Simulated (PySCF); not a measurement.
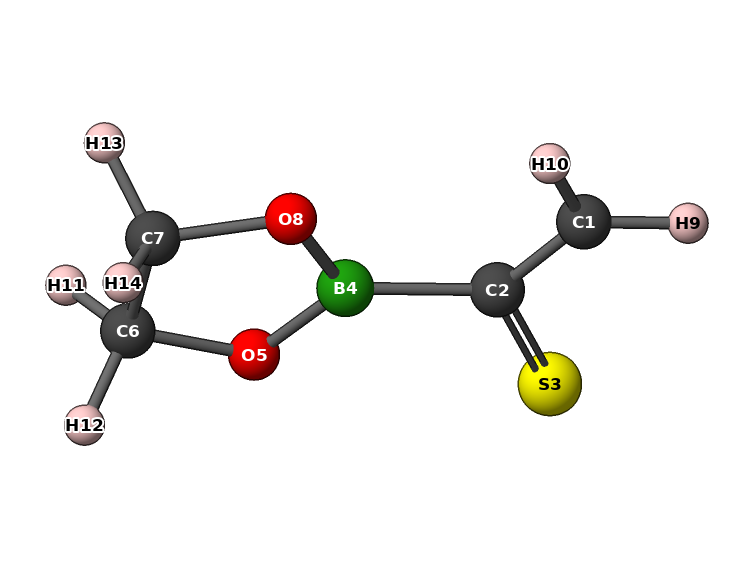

The questions are on Mulliken spin populations. Charge 0, doublet. The geometry was computed by an optimisation with GFN2-xTB. No frequency run is at hand to confirm it as a minimum. Method: UKS B3LYP, pcH-1 on B C H O S, non-relativistic (PySCF 2.14.0).

List the Mulliken spin populations.

```csv
atom,value (e)
C1,0.44
C2,−0.17
S3,0.78
B4,0.00
O5,0.00
C6,0.00
C7,0.00
O8,0.00
H9,−0.02
H10,−0.02
H11,0.00
H12,0.00
H13,0.00
H14,0.00
```

The run warned: orbitally degenerate or nearly so: second-order g, spin-orbit hyperfine and D do not apply.

Mulliken values depend strongly on the basis set. The geometry is semi-empirical. Around B such bond lengths and angles can be off by a tenth of an ångström or more and by several degrees, and values that hang on the shape move with them.

Timing: the PySCF run behind this (14 atoms in its input) needed 69 s on one thread of Arm Neoverse V2, with a peak memory of 0.96 GiB. The host was shared with other jobs, which can slow a run.
